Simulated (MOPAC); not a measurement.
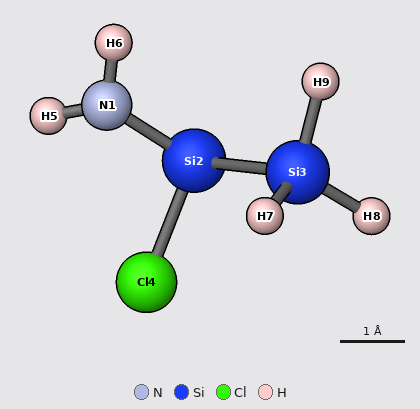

**Figure 1.** The starting structure (ball-and-stick view, seen at a tilt; atoms are numbered from 1 in the order of the input). Bond lengths as drawn: Cl–Si 2.10 Å, H–N 1.01 to 1.03 Å, H–Si 1.46 to 1.51 Å, N–Si 1.71 Å and Si–Si 2.38 Å.

**Geometry relaxation of Si2NH5Cl (part 1 of 2)**

Si2NH5Cl, multiplicity 2, computed with PM3, unrestricted (MOPAC 23.2.5).

The atoms were displaced at random from an optimised geometry.

### Input (run.mop)
```
pm3 precise cycles=300 ef disp gnorm=0.05 charge=0 doublet bonds aux(precision=6) threads=1
PM3 optimise

N -0.930583 1 1.396752 1 0.660624 1
Si -0.352531 1 -0.195316 1 0.925833 1
Si 0.627260 1 -1.090622 1 -1.046739 1
Cl 1.148564 1 0.044434 1 2.368481 1
H -0.985150 1 2.064752 1 1.421659 1
H -1.678306 1 1.550061 1 -0.024596 1
H 1.757099 1 -0.288678 1 -1.522600 1
H 1.025453 1 -2.466883 1 -0.756569 1
H -0.485120 1 -1.076063 1 -2.069411 1
```

Hardware: 1 thread of Intel Xeon (Granite Rapids), 128 GiB of memory available, shared host.

Launch command:
```bash
mopac run.mop
```

### What the program printed
```
MOPAC v23.2.5
PM3 CALCULATION RESULTS

 *  PM3        - The PM3 Hamiltonian to be used
 *  DOUBLET    - SPIN STATE DEFINED AS A DOUBLET
 *
 *
 *
 *                 CHARGE ON SYSTEM = 0
 *
 *
 *
 *  PRECISE    - TIGHTER CRITERIA TO BE USED
 *  EF         - USE EF ROUTINE FOR MINIMUM SEARCH
 *  THREADS=1  - MULTI-THREADING NOT USED
 *  CYCLES=    - DO A MAXIMUM OF 300 STEPS
 *  GNORM      - EXIT WHEN GRADIENT NORM DROPS BELOW 0.050
 *  AUX        - OUTPUT AUXILIARY INFORMATION
 *  DISP       - PRINT DISPERSION AND HYDROGEN BOND ENERGIES
 *  BONDS      - FINAL BOND-ORDER MATRIX TO BE PRINTED
pm3 precise cycles=300 ef disp gnorm=0.05 charge=0 doublet bonds aux(precision=6) threads=1
 PM3 optimise

   ATOM   CHEMICAL          X               Y               Z
  NUMBER   SYMBOL      (ANGSTROMS)     (ANGSTROMS)     (ANGSTROMS)

     1       N         -0.93058300  *   1.39675200  *   0.66062400  *
     2      Si         -0.35253100  *  -0.19531600  *   0.92583300  *
     3      Si          0.62726000  *  -1.09062200  *  -1.04673900  *
     4      Cl          1.14856400  *   0.04443400  *   2.36848100  *
     5       H         -0.98515000  *   2.06475200  *   1.42165900  *
     6       H         -1.67830600  *   1.55006100  *  -0.02459600  *
     7       H          1.75709900  *  -0.28867800  *  -1.52260000  *
     8       H          1.02545300  *  -2.46688300  *  -0.75656900  *
     9       H         -0.48512000  *  -1.07606300  *  -2.06941100  *

          CARTESIAN COORDINATES

    NO.       ATOM           X           Y           Z

     1         N         -0.9306      1.3968      0.6606
     2        Si         -0.3525     -0.1953      0.9258
     3        Si          0.6273     -1.0906     -1.0467
     4        Cl          1.1486      0.0444      2.3685
     5         H         -0.9851      2.0648      1.4217
     6         H         -1.6783      1.5501     -0.0246
     7         H          1.7571     -0.2887     -1.5226
     8         H          1.0255     -2.4669     -0.7566
     9         H         -0.4851     -1.0761     -2.0694

           Empirical Formula: H5 N Si2 Cl  =     9 atoms

      MOLECULAR POINT GROUP   :   C1

 DOUBLET STATE CALCULATION

          UHF CALCULATION, NO. OF ALPHA ELECTRONS =   13
                           NO. OF BETA  ELECTRONS =   12

          Geometry optimization using EF

          DIAGONAL MATRIX USED AS START HESSIAN
```

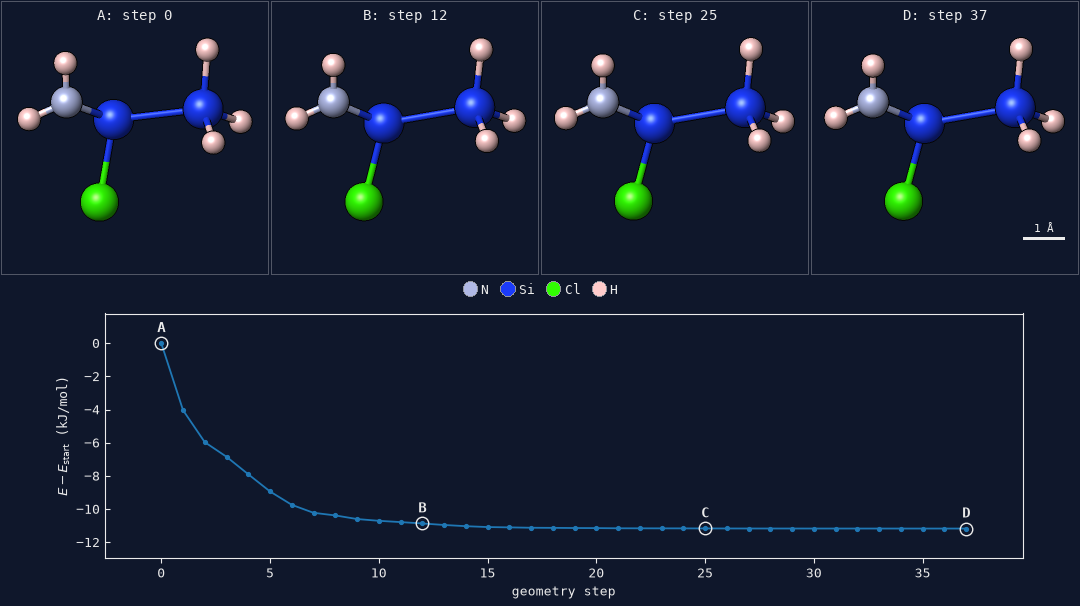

**Figure 2.** Frames of the relaxation (ball-and-stick view, seen at a tilt) above the curves, on which the letters mark them (steps are counted from 0).

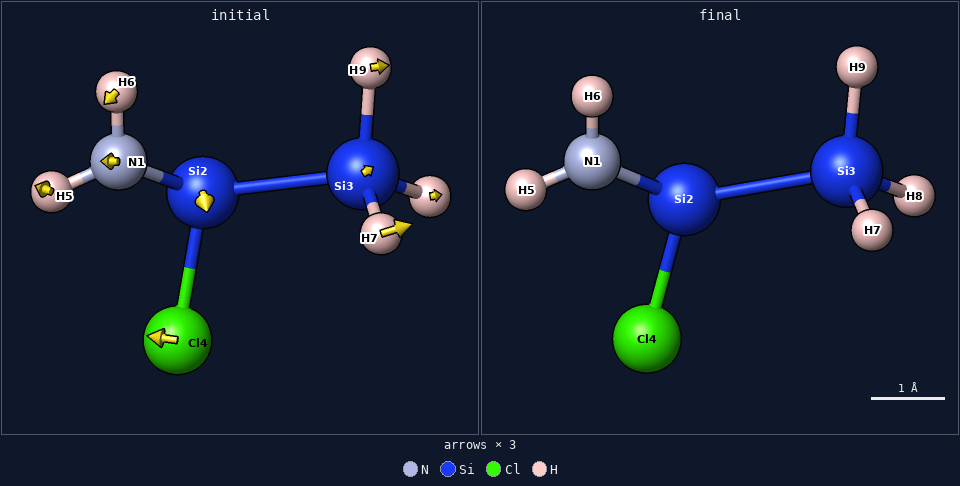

**Figure 3.** Before (left) and after (right) the relaxation, at one scale (ball-and-stick view, seen at a tilt). The yellow arrows give the displacements, magnified 3 times. The energy falls by 11.2 kJ/mol in 37 geometry steps. Largest force component: 1.2 eV/Å at the start, 0.00084 eV/Å at the end. The largest move after the best rigid fit is that of H7, 0.16 Å. By element the largest moves are H 0.16 Å, Cl 0.15 Å, Si 0.13 Å, N 0.10 Å. Distances before and after: Si2–Cl4 2.096 → 2.045 Å, N1–H6 1.026 → 0.996 Å, Si3–H7 1.465 → 1.488 Å, Si3–H9 1.511 → 1.488 Å. Among the angles that change: Si3–Si2–Cl4 108.6° → 117.5°, N1–Si2–Si3 111.1° → 116.5°, Si2–Si3–H9 104.7° → 108.6°. (Atoms are counted from 1 in the order of the input.)

```
 CYCLE:     1 TIME:   0.004 TIME LEFT:  2.00D  GRAD.:    57.203 HEAT: -29.76590
 CYCLE:     2 TIME:   0.004 TIME LEFT:  2.00D  GRAD.:    26.255 HEAT: -30.73111
 CYCLE:     3 TIME:   0.000 TIME LEFT:  2.00D  GRAD.:    21.789 HEAT: -31.19258
 CYCLE:     4 TIME:   0.004 TIME LEFT:  2.00D  GRAD.:    27.561 HEAT: -31.40293
 CYCLE:     5 TIME:   0.000 TIME LEFT:  2.00D  GRAD.:    15.129 HEAT: -31.65510
 CYCLE:     6 TIME:   0.000 TIME LEFT:  2.00D  GRAD.:    10.539 HEAT: -31.90277
 CYCLE:     7 TIME:   0.004 TIME LEFT:  2.00D  GRAD.:     6.434 HEAT: -32.09563
 CYCLE:     8 TIME:   0.000 TIME LEFT:  2.00D  GRAD.:     4.907 HEAT: -32.21027
 CYCLE:     9 TIME:   0.000 TIME LEFT:  2.00D  GRAD.:     2.962 HEAT: -32.24816
 CYCLE:    10 TIME:   0.004 TIME LEFT:  2.00D  GRAD.:     3.423 HEAT: -32.30012
 CYCLE:    11 TIME:   0.000 TIME LEFT:  2.00D  GRAD.:     3.008 HEAT: -32.32562
 CYCLE:    12 TIME:   0.000 TIME LEFT:  2.00D  GRAD.:     2.514 HEAT: -32.34416
 CYCLE:    13 TIME:   0.000 TIME LEFT:  2.00D  GRAD.:     2.643 HEAT: -32.36384
 CYCLE:    14 TIME:   0.004 TIME LEFT:  2.00D  GRAD.:     2.909 HEAT: -32.38567
 CYCLE:    15 TIME:   0.000 TIME LEFT:  2.00D  GRAD.:     2.400 HEAT: -32.40319
 CYCLE:    16 TIME:   0.000 TIME LEFT:  2.00D  GRAD.:     1.579 HEAT: -32.41562
 CYCLE:    17 TIME:   0.000 TIME LEFT:  2.00D  GRAD.:     1.271 HEAT: -32.42027
 CYCLE:    18 TIME:   0.004 TIME LEFT:  2.00D  GRAD.:     1.179 HEAT: -32.42579
 CYCLE:    19 TIME:   0.000 TIME LEFT:  2.00D  GRAD.:     0.815 HEAT: -32.42732
 CYCLE:    20 TIME:   0.000 TIME LEFT:  2.00D  GRAD.:     0.809 HEAT: -32.42962
 CYCLE:    21 TIME:   0.000 TIME LEFT:  2.00D  GRAD.:     0.771 HEAT: -32.43082
 CYCLE:    22 TIME:   0.004 TIME LEFT:  2.00D  GRAD.:     0.605 HEAT: -32.43342
 CYCLE:    23 TIME:   0.000 TIME LEFT:  2.00D  GRAD.:     0.454 HEAT: -32.43400
 CYCLE:    24 TIME:   0.000 TIME LEFT:  2.00D  GRAD.:     0.378 HEAT: -32.43442
 CYCLE:    25 TIME:   0.000 TIME LEFT:  2.00D  GRAD.:     0.391 HEAT: -32.43483
 CYCLE:    26 TIME:   0.004 TIME LEFT:  2.00D  GRAD.:     0.487 HEAT: -32.43578
 CYCLE:    27 TIME:   0.000 TIME LEFT:  2.00D  GRAD.:     0.359 HEAT: -32.43613
 CYCLE:    28 TIME:   0.000 TIME LEFT:  2.00D  GRAD.:     0.315 HEAT: -32.43655
 CYCLE:    29 TIME:   0.004 TIME LEFT:  2.00D  GRAD.:     0.221 HEAT: -32.43668
 CYCLE:    30 TIME:   0.000 TIME LEFT:  2.00D  GRAD.:     0.164 HEAT: -32.43690
 CYCLE:    31 TIME:   0.000 TIME LEFT:  2.00D  GRAD.:     0.126 HEAT: -32.43698
 CYCLE:    32 TIME:   0.004 TIME LEFT:  2.00D  GRAD.:     0.154 HEAT: -32.43704
 CYCLE:    33 TIME:   0.000 TIME LEFT:  2.00D  GRAD.:     0.132 HEAT: -32.43708
 CYCLE:    34 TIME:   0.000 TIME LEFT:  2.00D  GRAD.:     0.108 HEAT: -32.43713
 CYCLE:    35 TIME:   0.000 TIME LEFT:  2.00D  GRAD.:     0.114 HEAT: -32.43720
 CYCLE:    36 TIME:   0.000 TIME LEFT:  2.00D  GRAD.:     0.098 HEAT: -32.43730
 CYCLE:    37 TIME:   0.004 TIME LEFT:  2.00D  GRAD.:     0.057 HEAT: -32.43733
 CYCLE:    38 TIME:   0.000 TIME LEFT:  2.00D  GRAD.:     0.039 HEAT: -32.43734

     GRADIENT =  0.03876 IS LESS THAN CUTOFF =  0.05000

 -------------------------------------------------------------------------------
 pm3 precise cycles=300 ef disp gnorm=0.05 charge=0 doublet bonds aux(precision=6) threads=1
 PM3 optimise

     GEOMETRY OPTIMISED USING EIGENVECTOR FOLLOWING (EF).
     SCF FIELD WAS ACHIEVED

                              PM3 CALCULATION

          FINAL HEAT OF FORMATION =        -32.43734 KCAL/MOL =    -135.71781 KJ/MOL

          TOTAL ENERGY            =     -16188.80194 KCAL/MOL = ELECTRONIC ENERGY + CORE-CORE REPULSION
          ENERGY OF ATOMS         =      16156.36461 KCAL/MOL
                              SUM =        -32.43734 KCAL/MOL
          DISPERSION ENERGY       =          0.00000 KCAL/MOL
                              SUM =        -32.43734 KCAL/MOL = FINAL HEAT OF FORMATION

          TOTAL ENERGY            =       -702.01290 EV
          ELECTRONIC ENERGY       =      -1859.17607 EV
          CORE-CORE REPULSION     =       1157.16318 EV
          COSMO AREA              =        144.32 SQUARE ANGSTROMS
          COSMO VOLUME            =        140.16 CUBIC ANGSTROMS

          GRADIENT NORM           =          0.03876          =       0.01292 PER ATOM
          IONIZATION POTENTIAL    =          7.284039 EV
          ALPHA SOMO LUMO (EV)    =         -7.284 -1.257
          BETA  SOMO LUMO (EV)    =         -9.638 -1.819
          NO. OF ALPHA ELECTRONS  =         13
          NO. OF BETA  ELECTRONS  =         12
          MOLECULAR WEIGHT        =        110.6702         POINT GROUP:  C1

          MOLECULAR DIMENSIONS (Angstroms)

            Atom       Atom       Distance
            H     8    H     5     5.53675
            H     9   Cl     4     4.40417
           Si     2    H     7     2.38493

          SCF CALCULATIONS        =         42

          WALL-CLOCK TIME         =      0.047 SECONDS
          COMPUTATION TIME        =      0.045 SECONDS

   ATOM   CHEMICAL          X               Y               Z
  NUMBER   SYMBOL      (ANGSTROMS)     (ANGSTROMS)     (ANGSTROMS)

     1       N         -0.97048801  *   1.40268142  *   0.74001426  *
     2      Si         -0.22892164  *  -0.15031442  *   0.89250235  *
     3      Si          0.60940039  *  -1.14019168  *  -1.12541459  *
     4      Cl          1.08016407  *   0.08235365  *   2.44587587  *
     5       H         -1.04063033  *   2.05052023  *   1.49392390  *
     6       H         -1.63865160  *   1.60697925  *   0.03006718  *
     7       H          1.77076465  *  -0.39830687  *  -1.68689235  *
     8       H          1.02411933  *  -2.53663768  *  -0.81916736  *
     9       H         -0.48542354  *  -1.16225222  *  -2.13316747  *

                             CARTESIAN COORDINATES

   1    N       -0.970488007     1.402681422     0.740014256
   2   Si       -0.228921643    -0.150314418     0.892502355
   3   Si        0.609400394    -1.140191684    -1.125414591
   4   Cl        1.080164071     0.082353651     2.445875871
   5    H       -1.040630334     2.050520229     1.493923902
   6    H       -1.638651599     1.606979249     0.030067176
   7    H        1.770764653    -0.398306875    -1.686892346
   8    H        1.024119331    -2.536637679    -0.819167356
   9    H       -0.485423540    -1.162252216    -2.133167474

           Empirical Formula: H5 N Si2 Cl  =     9 atoms

      MOLECULAR POINT GROUP   :   C1

          ALPHA EIGENVALUES
 -55.14459 -28.81533 -16.55670 -15.93183 -15.29817 -12.97014 -12.30624 -11.61266
 -11.54450 -11.07087 -10.45399  -9.95437  -7.28404  -1.25688  -0.05091   0.16525
   1.25889   2.05244   2.18170   3.93284   4.93804

           BETA EIGENVALUES
 -55.00089 -28.72839 -16.51094 -15.89665 -15.23378 -12.84593 -12.01430 -11.58985
 -11.35826 -10.92708  -9.76026  -9.63783  -1.81931  -0.71418   0.36277   0.57314
   1.34702   2.27841   2.32663   3.99680   4.97479

              NET ATOMIC CHARGES AND DIPOLE CONTRIBUTIONS

  ATOM NO.   TYPE          CHARGE      No. of ELECS.   s-Pop       p-Pop
    1          N          -0.154927        5.1549     1.36004     3.79489
    2         Si           0.412060        3.5879     1.38808     2.19986
    3         Si           0.237600        3.7624     1.01684     2.74556
    4         Cl          -0.288459        7.2885     1.96853     5.31993
    5          H           0.053705        0.9463     0.94630
    6          H           0.057313        0.9427     0.94269
    7          H          -0.114692        1.1147     1.11469
    8          H          -0.093931        1.0939     1.09393
    9          H          -0.108669        1.1087     1.10867
 DIPOLE           X         Y         Z       TOTAL
 POINT-CHG.    -2.436     0.185    -0.651     2.528
 HYBRID         0.309     1.630    -0.456     1.721
 SUM           -2.127     1.815    -1.107     3.007

          ATOMIC ORBITAL ELECTRON POPULATIONS

     Atom    s        px        py        pz
    1  N   1.36004   1.43236   1.21121   1.15132
    2 Si   1.38808   0.69491   0.78656   0.71838
    3 Si   1.01684   0.88392   0.92057   0.94107
    4 Cl   1.96853   1.74113   1.93759   1.64121
    5  H   0.94630
    6  H   0.94269
    7  H   1.11469
    8  H   1.09393
    9  H   1.10867

                    (SZ)    =    0.500000
                    (S**2)  =    0.770419

          ATOMIC ORBITAL SPIN POPULATIONS

    Atom   Total    s     px     py     pz
         Atomic
    1  N  0.1789 -0.004  0.039  0.105  0.039
    2 Si  0.4727  0.222  0.084  0.171 -0.004
    3 Si  0.3345  0.086  0.035  0.058  0.156
    4 Cl  0.0459  0.000  0.046  0.019 -0.020
    5  H -0.0078 -0.008
    6  H -0.0052 -0.005
    7  H  0.0268  0.027
    8  H -0.0246 -0.025
    9  H -0.0212 -0.021

          BONDING CONTRIBUTION OF EACH ALPHA M.O.

  0.0824  0.8285  0.9662  0.9418  0.8726  0.7324  0.7392  0.9272  0.5153  0.2884
  0.1262  0.4591  0.3022 -1.0518 -0.8655 -0.9768 -0.9786 -0.9842 -0.9859 -0.9650
 -0.9739

          BONDING CONTRIBUTION OF EACH BETA  M.O.

  0.0858  0.8269  0.9924  0.9730  0.9322  0.8282  0.9280  0.9386  0.4485  0.2455
  0.4868  0.7398 -0.9822 -0.8193 -0.8523 -0.9693 -0.9516 -0.9588 -0.9583 -0.9596
 -0.9744

            (VALENCIES)   BOND ORDERS

     1  N     (3.308)     2 Si 1.135     6  H 0.971     5  H 0.969     4 Cl 0.044     3 Si 0.012

     2 Si     (3.386)     1  N 1.135     4 Cl 0.916     3 Si 0.751     6  H 0.012     5  H 0.012

     3 Si     (3.940)     8  H 0.978     9  H 0.973     7  H 0.961     2 Si 0.751     4 Cl 0.017     1  N 0.012

     4 Cl     (1.066)     2 Si 0.916     1  N 0.044     3 Si 0.017     6  H 0.012

     5  H     (0.997)     1  N 0.969     2 Si 0.012

     6  H     (0.997)     1  N 0.971     2 Si 0.012     4 Cl 0.012

     7  H     (0.987)     3 Si 0.961

     8  H     (0.991)     3 Si 0.978

     9  H     (0.988)     3 Si 0.973

 *                    *
 * JOB ENDED NORMALLY *
 *                    *

 TOTAL JOB TIME:             0.05 SECONDS

 == MOPAC DONE ==
```

### Trajectory as extended XYZ (Å, eV, eV/Å), 38 frames, from step=0 to step=37
```
9
Properties=species:S:1:pos:R:3:forces:R:3 step=0 energy=-1.29077
N    -0.9306    1.3968    0.6606   -1.1639   1.0306  -0.0977
Si   -0.3525   -0.1953    0.9258    0.7757  -0.3614   0.3168
Si    0.6273   -1.0906   -1.0467   -0.6825  -0.0721  -0.3353
Cl    1.1486    0.0444    2.3685   -0.3187  -0.0143  -0.0594
H    -0.9851    2.0648    1.4217   -0.0670  -0.3657  -0.6654
H    -1.6783    1.5501   -0.0246    0.8236   0.0100   0.8210
H     1.7571   -0.2887   -1.5226    0.2098   0.1253  -0.0729
H     1.0255   -2.4669   -0.7566    0.1354  -0.3007  -0.0191
H    -0.4851   -1.0761   -2.0694    0.2877  -0.0517   0.1120
9
Properties=species:S:1:pos:R:3:forces:R:3 step=1 energy=-1.33263
N    -0.9425    1.4129    0.6570    0.1443  -0.5378   0.1379
Si   -0.3410   -0.2017    0.9314    0.3921   0.3969   0.1283
Si    0.6240   -1.0926   -1.0521   -0.4949  -0.0797  -0.2142
Cl    1.1452    0.0435    2.3701   -0.2706   0.0005  -0.0322
H    -0.9856    2.0588    1.4076   -0.1383   0.2506   0.0527
H    -1.6678    1.5501   -0.0087   -0.0867   0.1762   0.0045
H     1.7607   -0.2868   -1.5233    0.1538   0.0849  -0.0586
H     1.0279   -2.4719   -0.7565    0.1142  -0.2409  -0.0406
H    -0.4805   -1.0770   -2.0673    0.1861  -0.0507   0.0223
9
Properties=species:S:1:pos:R:3:forces:R:3 step=2 energy=-1.35264
N    -0.9448    1.3990    0.6581    0.0978   0.1874   0.5143
Si   -0.3247   -0.1878    0.9437    0.4315  -0.1818  -0.1331
Si    0.6166   -1.0990   -1.0732   -0.1355  -0.0561   0.2622
Cl    1.1353    0.0451    2.3777   -0.1467   0.0418   0.0568
H    -0.9889    2.0663    1.3997   -0.0342   0.0608  -0.0699
H    -1.6632    1.5577   -0.0010   -0.2551   0.0809  -0.2747
H     1.7672   -0.2824   -1.5273    0.0399  -0.0031  -0.0476
H     1.0327   -2.4857   -0.7582    0.0556  -0.0785  -0.0953
H    -0.4724   -1.0804   -2.0643   -0.0533  -0.0514  -0.2128
9
Properties=species:S:1:pos:R:3:forces:R:3 step=3 energy=-1.36176
N    -0.9462    1.3987    0.6775   -0.4344  -0.1882  -0.6264
Si   -0.3091   -0.1868    0.9365    0.2509  -0.0444  -0.0593
Si    0.6103   -1.1037   -1.0723    0.0870  -0.0269   0.1215
Cl    1.1263    0.0485    2.3776   -0.0653   0.0319   0.1125
H    -0.9915    2.0709    1.3913   -0.0434   0.4678   0.4592
H    -1.6642    1.5632   -0.0114    0.3307  -0.0733   0.2865
H     1.7716   -0.2802   -1.5316   -0.0858  -0.0999   0.0017
H     1.0364   -2.4945   -0.7638    0.0250  -0.0127  -0.0977
H    -0.4686   -1.0836   -2.0741   -0.0648  -0.0543  -0.1981
9
Properties=species:S:1:pos:R:3:forces:R:3 step=4 energy=-1.37269
N    -0.9524    1.3996    0.6762   -0.0701   0.0516   0.2337
Si   -0.2940   -0.1892    0.9296   -0.0213   0.3284   0.0199
Si    0.6041   -1.1044   -1.0643    0.1814  -0.0531  -0.1990
Cl    1.1217    0.0494    2.3792   -0.0310   0.0387   0.1279
H    -0.9933    2.0841    1.4075   -0.0309  -0.1636  -0.1981
H    -1.6618    1.5657   -0.0082    0.1114  -0.0158   0.1181
H     1.7726   -0.2811   -1.5355   -0.1702  -0.1586   0.0483
H     1.0385   -2.4995   -0.7738    0.0049   0.0233  -0.0840
H    -0.4684   -1.0860   -2.0910    0.0260  -0.0510  -0.0668
9
Properties=species:S:1:pos:R:3:forces:R:3 step=5 energy=-1.38343
N    -0.9575    1.3958    0.6860    0.0190   0.1506   0.2365
Si   -0.2863   -0.1782    0.9264    0.0857   0.0049   0.0177
Si    0.6033   -1.1142   -1.0749    0.0746   0.0569  -0.1398
Cl    1.1185    0.0530    2.3892   -0.0281   0.0431   0.1037
H    -0.9951    2.0880    1.4037    0.0091  -0.0383  -0.0004
H    -1.6576    1.5659    0.0034   -0.1102   0.0091  -0.1447
H     1.7698   -0.2892   -1.5343   -0.1245  -0.1310   0.0135
H     1.0397   -2.5033   -0.7871    0.0143  -0.0434  -0.0627
H    -0.4677   -1.0914   -2.1089    0.0600  -0.0517  -0.0238
9
Properties=species:S:1:pos:R:3:forces:R:3 step=6 energy=-1.39180
N    -0.9651    1.3978    0.7000    0.0065  -0.0191   0.0171
Si   -0.2722   -0.1708    0.9266    0.0301   0.0067  -0.1045
Si    0.6008   -1.1266   -1.0973    0.0217   0.0946   0.1483
Cl    1.1127    0.0606    2.4055   -0.0093   0.0432   0.0796
H    -0.9971    2.0950    1.4093   -0.0235   0.0185   0.0438
H    -1.6547    1.5666    0.0005    0.0029   0.0131   0.0134
H     1.7650   -0.3041   -1.5335   -0.0276  -0.0589  -0.0581
H     1.0420   -2.5127   -0.8046    0.0007  -0.0537  -0.0589
H    -0.4645   -1.1012   -2.1268   -0.0016  -0.0443  -0.0807
9
Properties=species:S:1:pos:R:3:forces:R:3 step=7 energy=-1.39677
N    -0.9723    1.3959    0.7164   -0.0240  -0.0338  -0.1110
Si   -0.2555   -0.1625    0.9129    0.0064  -0.0035   0.0469
Si    0.5956   -1.1356   -1.1043    0.0169   0.0542   0.0217
Cl    1.1066    0.0678    2.4219   -0.0309   0.0286   0.0114
H    -1.0002    2.1023    1.4146    0.0038   0.0242   0.1059
H    -1.6513    1.5689    0.0069    0.0094   0.0156   0.0178
H     1.7609   -0.3199   -1.5430    0.0005  -0.0347  -0.0693
H     1.0445   -2.5261   -0.8294   -0.0253  -0.0176  -0.0310
H    -0.4613   -1.1130   -2.1533    0.0432  -0.0330   0.0076
```
